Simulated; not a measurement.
# NaF (001) on NbC(001): work function and capacitance, part 2 of 5

How does NaF (001) on NbC(001) act as a gate dielectric or work-function layer?

Plane-wave DFT, LDA, built-in PAW.

So far, work function, upper face (eV): step 2 (the bare metal) 4.08.

## Step 3: Film on the metal, relaxed, 10 atoms, units 1

System of this step: 1 unit of NaF (001) on NbC(001). The cell holds 10 atoms: 4 Nb, 4 C, 1 Na and 1 F. Cell: a = 3.274 Å, b = 3.274 Å, c = 27.984 Å, α = 90.0°, β = 90.0°, γ = 90.0°. Regions: metal, 8 atoms (4 Nb and 4 C); film, 2 atoms (1 Na and 1 F). Vacuum lies along c.

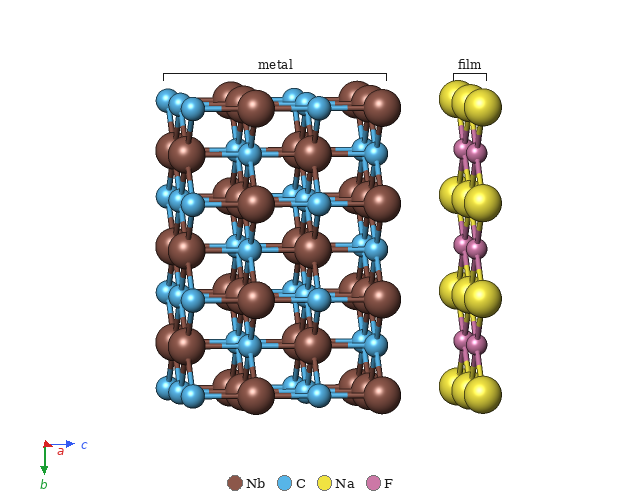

The cell of this step (niobium brown, carbon blue, sodium yellow, fluorine pink). 2×3×1 cells are drawn. Some periodic images of atoms are drawn too.

The structure is relaxed first, because levels and dipoles at a surface follow the positions of the outer atoms.

File input.yaml:

```yaml
crystal:
  lattice:
    - [3.2739044, 0.0, 0.0]
    - [0.0, 3.2739044, 0.0]
    - [0.0, 0.0, 27.9839853842]
  atoms:
    - { symbol: Nb, position: [0.5, 0.5, 0.3216125179] }
    - { symbol: C, position: [0.0, 0.0, 0.3216125179] }
    - { symbol: Nb, position: [0.0, 0.0, 0.3992638995] }
    - { symbol: C, position: [0.5, 0.5, 0.3992638995] }
    - { symbol: Nb, position: [0.5, 0.5, 0.4769152811] }
    - { symbol: C, position: [0.0, 0.0, 0.4769152811] }
    - { symbol: Nb, position: [0.0, 0.0, 0.5545666627] }
    - { symbol: C, position: [0.5, 0.5, 0.5545666627] }
    - { symbol: Na, position: [0.0, 0.0, 0.6783874821] }
    - { symbol: F, position: [0.5, 0.5, 0.6783874821] }
kpoints:
  mp_grid: { grid: [10, 10, 1] }
hamiltonian:
  xc: lda
scf:
  occupations: { method: fermi_dirac, width: 0.1 }
  convergence: { dr2_threshold: 1.0e-09 }
efield:
  axis: 3
  dipole_correction: true
  ramp_position: 0.97
  ramp_width: 0.06
relax:
  f_tol: 0.01
  max_steps: 90
  constraints: [{ sites: [0, 1, 2, 3] }]
output:
  write_potential: true
  write_density: true
  volumetric_format: npy
```

Command:

```console
$ dft run input.yaml --threads 4 --pin off --max-ram 12288MiB --backend cpu --events-out ev --progress --plain --runs-dir out
```

Numbers of over 12 decimals in the logs are rounded to 6 here.

What it wrote:

```text
[...]
Crystal: 10 atoms, lattice volume = 299.945 Å³
Basis set: ecut = 420 eV, 5917 PW (Γ)
Bands: 52, of which v1, the nominal top of the filled ones, is band 42 counted from 1 (41 counted from 0)
Symmetry: 8 space group operations
[...]
k-points: 21 of 100
[...]
SCF iter   1: F=—  HF=-21006.007134 eV  |F-HF|=—  |Δ(HF+E_count)|=         —  Δρ=7.17e-3  dr2=2.78e-1  ethr=1.77e-3  p=0.008 e·Å  D=4.57e-3 V/Å  ΔV_dip=-0.13 eV  dr2_dipole=3.57e-2  V_vac-E_F(+/−)=3.70/3.83 eV  ⟨swp⟩=8.6  Hψ=4981  notcnv=0
[...]
SCF iter  11: F=-21005.973644 eV  HF=-21005.973644 eV  |F-HF|=3.64e-12  |Δ(HF+E_count)|=  2.47e-10  Δρ=1.56e-7  dr2=1.05e-10  ethr=1.19e-12  p=0.002 e·Å  D=1.31e-3 V/Å  ΔV_dip=-0.04 eV  dr2_dipole=2.19e-12  V_vac-E_F(+/−)=3.76/3.80 eV  ⟨swp⟩=8.3  Hψ=6483  notcnv=0
SCF 1 converged in 11 iterations: F = -21005.973644 eV  dr2 = 1.05e-10
[...]
relax step   1: F+E_penalty+E_count = -21005.97364353 eV  Δ(F+E_penalty+E_count) = +0.000e0 eV  max|allowed force component| = 2.765e0 eV/Å  Δτ_max = 0.0000 Å  (11 SCF iters, accepted)
[...]
SCF iter  10: F=-21006.110766 eV  HF=-21006.110766 eV  |F-HF|=2.69e-10  |Δ(HF+E_count)|=   1.62e-9  Δρ=2.86e-7  dr2=3.21e-10  ethr=1.19e-12  p=-0.021 e·Å  D=-1.25e-2 V/Å  ΔV_dip=0.35 eV  dr2_dipole=1.17e-12  V_vac-E_F(+/−)=4.10/3.75 eV  ⟨swp⟩=8.9  Hψ=6968  notcnv=0
SCF 2 converged in 10 iterations: F = -21006.110766 eV  dr2 = 3.21e-10
relax step   2: F+E_penalty+E_count = -21006.11076554 eV  Δ(F+E_penalty+E_count) = -1.371e-1 eV  max|allowed force component| = 1.819e0 eV/Å  Δτ_max = 0.1957 Å  (10 SCF iters, accepted)
[...]
SCF iter  10: F=-21006.232301 eV  HF=-21006.232301 eV  |F-HF|=3.75e-10  |Δ(HF+E_count)|=   2.94e-9  Δρ=2.72e-7  dr2=4.09e-10  ethr=1.19e-12  p=-0.011 e·Å  D=-6.84e-3 V/Å  ΔV_dip=0.19 eV  dr2_dipole=6.02e-11  V_vac-E_F(+/−)=3.94/3.75 eV  ⟨swp⟩=9.0  Hψ=6896  notcnv=0
SCF 3 converged in 10 iterations: F = -21006.232301 eV  dr2 = 4.09e-10
relax step   3: F+E_penalty+E_count = -21006.23230140 eV  Δ(F+E_penalty+E_count) = -1.215e-1 eV  max|allowed force component| = 4.295e-1 eV/Å  Δτ_max = 0.1920 Å  (10 SCF iters, accepted)
[...]
relax step   4: F+E_penalty+E_count = -21006.24459628 eV  Δ(F+E_penalty+E_count) = -1.229e-2 eV  max|allowed force component| = 1.804e-1 eV/Å  Δτ_max = 0.1949 Å  (9 SCF iters, accepted)
[...]
relax step   5: F+E_penalty+E_count = -21006.24778413 eV  Δ(F+E_penalty+E_count) = -3.188e-3 eV  max|allowed force component| = 8.536e-3 eV/Å  Δτ_max = 0.1515 Å  (9 SCF iters, accepted)
[...]
relax step   6: F+E_penalty+E_count = -21006.24813051 eV  Δ(F+E_penalty+E_count) = -3.464e-4 eV  max|allowed force component| = 2.154e-2 eV/Å  Δτ_max = 0.0709 Å  (9 SCF iters, accepted)
[...]
relax step   7: F+E_penalty+E_count = -21006.24817333 eV  Δ(F+E_penalty+E_count) = -4.282e-5 eV  max|allowed force component| = 7.513e-3 eV/Å  Δτ_max = 0.0209 Å  (7 SCF iters, accepted)
[...]
relax step   8: F+E_penalty+E_count = -21006.24819770 eV  Δ(F+E_penalty+E_count) = -2.437e-5 eV  max|allowed force component| = 1.703e-3 eV/Å  Δτ_max = 0.0205 Å  (7 SCF iters, accepted)
SCF iter   1: F=—  HF=-21006.248461 eV  |F-HF|=—  |Δ(HF+E_count)|=         —  Δρ=5.53e-4  dr2=1.96e-3  ethr=2.42e-5  p=-0.021 e·Å  D=-1.26e-2 V/Å  ΔV_dip=0.35 eV  dr2_dipole=1.58e-5  V_vac-E_F(+/−)=4.09/3.74 eV  ⟨swp⟩=3.4  Hψ=2372  notcnv=0
[...]
SCF iter   7: F=-21006.248225 eV  HF=-21006.248225 eV  |F-HF|=2.04e-10  |Δ(HF+E_count)|=  5.31e-10  Δρ=5.23e-7  dr2=8.18e-10  ethr=1.19e-12  p=-0.021 e·Å  D=-1.28e-2 V/Å  ΔV_dip=0.36 eV  dr2_dipole=4.37e-11  V_vac-E_F(+/−)=4.10/3.74 eV  ⟨swp⟩=9.2  Hψ=7348  notcnv=0
SCF 9 converged in 7 iterations: F = -21006.248225 eV  dr2 = 8.18e-10
relax step   9: F+E_penalty+E_count = -21006.24822497 eV  Δ(F+E_penalty+E_count) = -2.728e-5 eV  max|allowed force component| = 4.884e-3 eV/Å  Δτ_max = 0.0244 Å  (7 SCF iters, accepted)
NSCF: frozen V_eff on 21 k-points
[...]
SCF converged after 7 iterations
Free energy (F): -21006.248225 eV
[...]
Internal energy: -21006.127531 eV  (E = F + TS)
E sigma→0 (E₀):  -21006.187878 eV
Entropy (-TS):   -0.120694 eV (-12.069 meV/atom)
Fermi energy:    3.431793 eV
Dipole field:    D = -0.012772 V/Å  (p = -0.021171 e·Å, saw-weighted, corrected)
Work function:   Φ+ = 4.0951 eV   Φ− = 3.7377 eV
[...]
--- Forces (eV/Å), atoms counted from 1 ---
  atom   1  Nb    -0.00000000     0.00000000     2.75269042
  atom   2  C     -0.00000000     0.00000000    -1.11417050
  atom   3  Nb     0.00000000     0.00000000     0.29773668
  atom   4  C      0.00000000     0.00000000    -1.93625519
  atom   5  Nb    -0.00000000     0.00000000    -0.00279755
  atom   6  C     -0.00000000     0.00000000     0.00488446
  atom   7  Nb    -0.00000000     0.00000000    -0.00307452
  atom   8  C      0.00000000     0.00000000     0.00105953
  atom   9  Na     0.00000000     0.00000000     0.00021981
  atom  10  F     -0.00000000     0.00000000     0.00053657
  max |Σ_I F_I| component: 8.30e-4 eV/Å
--- Band table (eV; the first three rows and the last of 21) ---
  k-point 0: bands = [... 38 lower, 1.5171, 1.7333, 1.7333, 2.3455, 2.9758, 2.9758, 3.4649, 3.4787, ... 6 higher]
  k-point 1: bands = [... 38 lower, 1.4556, 1.7926, 2.0099, 2.1030, 2.2238, 3.0459, 3.1167, 3.5501, ... 6 higher]
  k-point 2: bands = [... 38 lower, 0.7345, 0.9420, 2.4127, 2.6719, 2.8652, 3.0344, 3.4948, 3.7432, ... 6 higher]
  k-point 20: bands = [... 38 lower, 1.7485, 1.7485, 2.0168, 2.3167, 3.8481, 3.8481, 5.3244, 5.6638, ... 6 higher]
--- Relaxed structure (9 steps of the walk, 9 accepted, 0 SCFs on fresh bases) ---
  F+E_penalty+E_count = -21006.24822497 eV   max|allowed force component| = 4.884e-3 eV/Å
  atoms:
    - { symbol: Nb, position: [0.5, 0.5, 0.3216125179] }
    - { symbol: C, position: [0.0, 0.0, 0.3216125179] }
    - { symbol: Nb, position: [0.0, 0.0, 0.3992638995] }
    - { symbol: C, position: [0.5, 0.5, 0.3992638995] }
    - { symbol: Nb, position: [0.5, 0.5, 0.475571] }
    - { symbol: C, position: [0, 0.0, 0.478443] }
    - { symbol: Nb, position: [0, 0.0, 0.550271] }
    - { symbol: C, position: [0.5, 0.5, 0.555077] }
    - { symbol: Na, position: [0, 0.0, 0.704181] }
    - { symbol: F, position: [0.5, 0.5, 0.704092] }
```

It took 75 s on 4 threads of Arm Neoverse V1, shared host; peak memory 0.74 GiB.

The steps of the relaxation:

| step | energy less that of the first step (eV) | largest force component (eV/Å) |
| --- | --- | --- |
| 1 | 0.0000 | 2.7646 |
| 2 | -0.1371 | 1.8187 |
| 3 | -0.2587 | 0.4295 |
| 4 | -0.2710 | 0.1804 |
| 5 | -0.2741 | 0.0085 |
| 6 | -0.2745 | 0.0215 |
| 7 | -0.2745 | 0.0075 |
| 8 | -0.2746 | 0.0017 |
| 9 | -0.2746 | 0.0049 |

The run keeps the 8 symmetry operations that it works with, so distortions that break them were not tested.

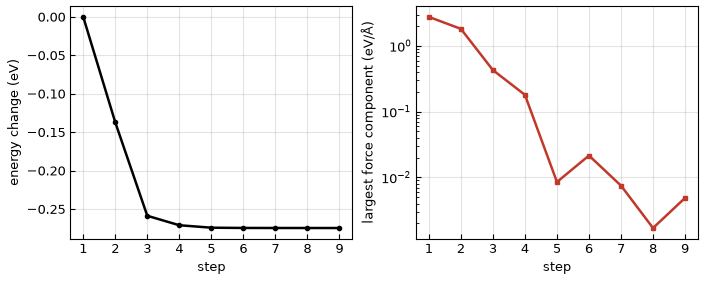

Energy and largest force along the relaxation.

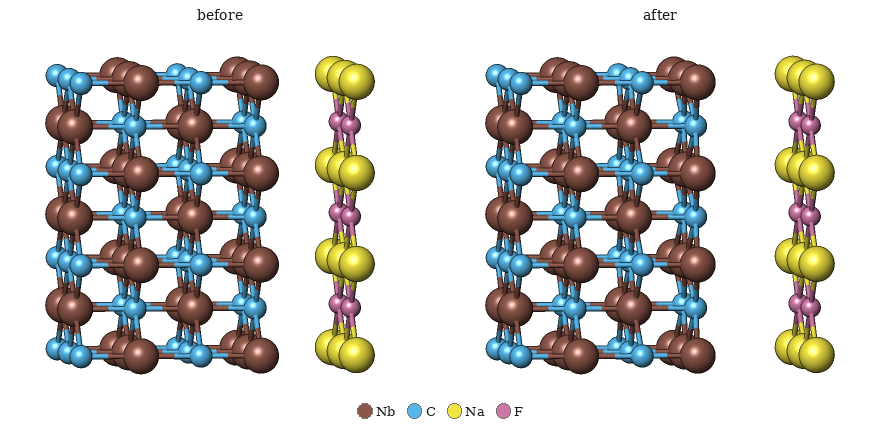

Before and after, at one scale.

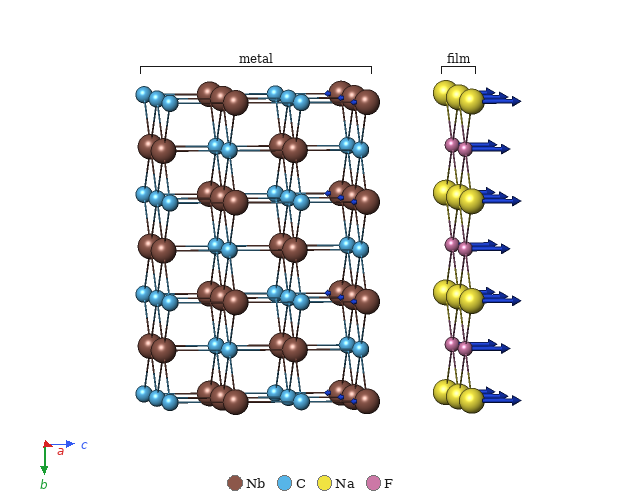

Displacements in the relaxation, exaggerated; the longest in the cell stands for 0.72 Å. 2×3×1 cells are drawn. Some periodic images of atoms are drawn too.

The atoms that moved most (Å):

| atom | dx | dy | dz | length |
| --- | --- | --- | --- | --- |
| Na9 | 0.000 | 0.000 | 0.722 | 0.722 |
| F10 | 0.000 | 0.000 | 0.719 | 0.719 |
| Nb7 | 0.000 | 0.000 | -0.120 | 0.120 |
| C6 | 0.000 | 0.000 | 0.043 | 0.043 |
| Nb5 | 0.000 | 0.000 | -0.038 | 0.038 |
| C8 | 0.000 | 0.000 | 0.014 | 0.014 |

Numbers from this step:

| Property | Result |
| --- | --- |
| energy at zero smearing | -21006.1879 eV |
| work function, upper face | 4.095 eV |
| work function, lower face | 3.738 eV |
| dipole along the normal | -0.02117 e·Å |
| step between the vacuum levels | 0.3575 eV |

Running mean over 2.173 and then 2.315 Å of the planar mean; the ramp of the sawtooth is left out. Electron's electrostatic potential energy less the Fermi level against z:

| z (Å) | electron's electrostatic potential energy less the Fermi level (eV) |
| --- | --- |
| 4 | 3.74 |
| 5 | 3.72 |
| 6 | 3.49 |
| 7 | 1.16 |
| 8 | -4.78 |
| 9 | -10.2 |
| 10 | -11.8 |
| 11 | -12.0 |
| 12 | -12.1 |
| 13 | -12.2 |
| 14 | -12.3 |
| 15 | -11.6 |
| 16 | -7.32 |
| 17 | -0.956 |
| 18 | 1.90 |
| 19 | -0.0100 |
| 20 | -0.841 |
| 21 | 1.52 |
| 22 | 3.71 |
| 23 | 4.08 |
| 24 | 4.09 |

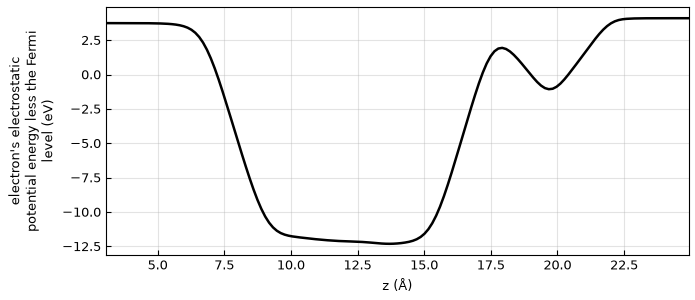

Electron's electrostatic potential energy less the Fermi level against z.

The relaxation took 9 steps and lowered the energy by 0.27 eV; the largest force on the free atoms ends at 0.0049 eV/Å.

The work function is now 4.10 eV, +0.02 eV from the bare metal.

## Step 4: Atoms held, 10 atoms, units 1, field 0.1 V/Å

A sawtooth potential applies the field, turning back in the middle of the vacuum. With the dipole correction the typed value is the field outside the slab. The induced dipole is small, so the SCF threshold is tight.

File input.yaml:

```yaml
crystal:
  lattice:
    - [3.2739044, 0.0, 0.0]
    - [0.0, 3.2739044, 0.0]
    - [0.0, 0.0, 27.9839853842]
  atoms:
    - { symbol: Nb, position: [0.5, 0.5, 0.3216125179] }
    - { symbol: C, position: [0.0, 0.0, 0.3216125179] }
    - { symbol: Nb, position: [0.0, 0.0, 0.3992638995] }
    - { symbol: C, position: [0.5, 0.5, 0.3992638995] }
    - { symbol: Nb, position: [0.5, 0.5, 0.4755706908] }
    - { symbol: C, position: [0.0, 0.0, 0.4784434083] }
    - { symbol: Nb, position: [0.0, 0.0, 0.5502708181] }
    - { symbol: C, position: [0.5, 0.5, 0.5550772047] }
    - { symbol: Na, position: [0.0, 0.0, 0.7041808896] }
    - { symbol: F, position: [0.5, 0.5, 0.7040923565] }
kpoints:
  mp_grid: { grid: [10, 10, 1] }
hamiltonian:
  xc: lda
scf:
  occupations: { method: fermi_dirac, width: 0.1 }
  convergence: { dr2_threshold: 1.0e-10 }
efield:
  axis: 3
  dipole_correction: true
  ramp_position: 0.97
  ramp_width: 0.06
  amplitude: 0.1
output:
  write_potential: true
  write_density: true
  volumetric_format: npy
```

What it wrote:

```text
[...]
Crystal: 10 atoms, lattice volume = 299.945 Å³
Basis set: ecut = 420 eV, 5917 PW (Γ)
Bands: 52, of which v1, the nominal top of the filled ones, is band 42 counted from 1 (41 counted from 0)
Symmetry: 8 space group operations
[...]
k-points: 21 of 100
[...]
SCF iter   1: F=—  HF=-21023.811732 eV  |F-HF|=—  |Δ(HF+E_count)|=         —  Δρ=1.21e-1  dr2=7.46e1  ethr=3.10e-3  p=0.083 e·Å  D=4.99e-2 V/Å  ΔV_dip=-1.40 eV  dr2_dipole=6.02e-1  V_vac-E_F(+/−)=7.18/6.00 eV  ⟨swp⟩=9.3  Hψ=5364  notcnv=0
[...]
SCF iter  21: F=-21006.249470 eV  HF=-21006.249470 eV  |F-HF|=3.64e-12  |Δ(HF+E_count)|=  8.73e-11  Δρ=6.40e-8  dr2=2.82e-11  ethr=1.00e-12  p=0.046 e·Å  D=2.78e-2 V/Å  ΔV_dip=-0.78 eV  dr2_dipole=2.36e-12  V_vac-E_F(+/−)=4.89/3.10 eV  ⟨swp⟩=10.9  Hψ=3474  notcnv=0
SCF 1 converged in 21 iterations: F = -21006.249470 eV  dr2 = 2.82e-11
[...]
SCF converged after 21 iterations
Free energy (F): -21006.249470 eV
[...]
Internal energy: -21006.128560 eV  (E = F + TS)
E sigma→0 (E₀):  -21006.189015 eV
Entropy (-TS):   -0.120910 eV (-12.091 meV/atom)
Fermi energy:    3.356558 eV
Dipole field:    D = 0.027799 V/Å  (p = 0.046080 e·Å, saw-weighted, corrected)
Work function:   not extracted (applied field tilts the vacuum); planar V_es + V_field profile in the machine report
[...]
--- Band table (eV; the first three rows and the last of 21) ---
  k-point 0: bands = [... 38 lower, 1.4421, 1.6580, 1.6580, 2.2706, 2.9017, 2.9017, 3.3826, 3.4036, ... 6 higher]
  k-point 1: bands = [... 38 lower, 1.3801, 1.7182, 1.9353, 2.0277, 2.1486, 2.9696, 3.0417, 3.4784, ... 6 higher]
  k-point 2: bands = [... 38 lower, 0.6782, 0.8676, 2.3380, 2.5969, 2.7899, 2.9595, 3.4199, 3.6685, ... 6 higher]
  k-point 20: bands = [... 38 lower, 1.6711, 1.6711, 1.9385, 2.2460, 3.7729, 3.7729, 5.2477, 5.5899, ... 6 higher]
```

Wall time 23 s (4 threads); peak memory 0.79 GiB; 89 s of CPU time.

Reading the cycles: dr2 is the Hartree energy of the density residual (eV), the measure of convergence; HF is the Harris–Foulkes estimate of the energy, which meets the free energy F at convergence.

This step gave:

* energy at zero smearing: -21006.1890 eV
* dipole along the normal: 0.04608 e·Å

The dipole is 0.0461 e·Å.

## Step 5: Atoms held, 10 atoms, units 1, field -0.1 V/Å

input.yaml: that of step 4 with these lines changed.

```diff
@@ -28,3 +28,3 @@
   ramp_width: 0.06
-  amplitude: 0.1
+  amplitude: -0.1
 output:
```

What it wrote:

```text
[...]
Crystal: 10 atoms, lattice volume = 299.945 Å³
Basis set: ecut = 420 eV, 5917 PW (Γ)
Bands: 52, of which v1, the nominal top of the filled ones, is band 42 counted from 1 (41 counted from 0)
Symmetry: 8 space group operations
[...]
k-points: 21 of 100
[...]
SCF iter   1: F=—  HF=-21023.817272 eV  |F-HF|=—  |Δ(HF+E_count)|=         —  Δρ=1.21e-1  dr2=7.46e1  ethr=3.10e-3  p=-0.083 e·Å  D=-4.99e-2 V/Å  ΔV_dip=1.40 eV  dr2_dipole=4.92e-1  V_vac-E_F(+/−)=6.06/7.25 eV  ⟨swp⟩=9.7  Hψ=5415  notcnv=0
[...]
SCF iter  20: F=-21006.253698 eV  HF=-21006.253698 eV  |F-HF|=3.64e-11  |Δ(HF+E_count)|=  4.00e-11  Δρ=3.92e-8  dr2=1.48e-11  ethr=1.00e-12  p=-0.088 e·Å  D=-5.33e-2 V/Å  ΔV_dip=1.49 eV  dr2_dipole=6.23e-13  V_vac-E_F(+/−)=3.24/4.33 eV  ⟨swp⟩=11.5  Hψ=3413  notcnv=0
SCF 1 converged in 20 iterations: F = -21006.253698 eV  dr2 = 1.48e-11
[...]
SCF converged after 20 iterations
Free energy (F): -21006.253698 eV
[...]
Internal energy: -21006.133219 eV  (E = F + TS)
E sigma→0 (E₀):  -21006.193458 eV
Entropy (-TS):   -0.120478 eV (-12.048 meV/atom)
Fermi energy:    3.504996 eV
Dipole field:    D = -0.053257 V/Å  (p = -0.088279 e·Å, saw-weighted, corrected)
Work function:   not extracted (applied field tilts the vacuum); planar V_es + V_field profile in the machine report
[...]
--- Band table (eV; the first three rows and the last of 21) ---
  k-point 0: bands = [... 38 lower, 1.5901, 1.8067, 1.8067, 2.4186, 3.0481, 3.0481, 3.5447, 3.5519, ... 6 higher]
  k-point 1: bands = [... 38 lower, 1.5291, 1.8652, 2.0827, 2.1763, 2.2971, 3.1202, 3.1897, 3.6198, ... 6 higher]
  k-point 2: bands = [... 38 lower, 0.8021, 1.0145, 2.4855, 2.7450, 2.9385, 3.1074, 3.5676, 3.8158, ... 6 higher]
  k-point 20: bands = [... 38 lower, 1.8243, 1.8243, 2.0933, 2.3855, 3.9215, 3.9215, 5.3994, 5.7358, ... 6 higher]
```

Wall time 23 s (4 threads); peak memory 0.79 GiB; 89 s of CPU time.

Numbers from this step:

* energy at zero smearing: -21006.1935 eV
* dipole along the normal: -0.08828 e·Å

The dipole is -0.0883 e·Å.

(Part 2 of 5 ends here.)

[Logs are printed without paths, hosts, clocks, repeated set-up lines and the standing remarks that a program may print on its own settings, such as how far it seeks lower states.]

[Hosts, paths, dates, database ids (printed as entryN), source tags and the programs' standing remarks are cut or masked in the printed files.]

[Maps of the electrostatic potential energy from the program leave out the sawtooth potential of an applied field or a dipole correction, so their vacuum need not be flat; planar profiles and work functions include it.]
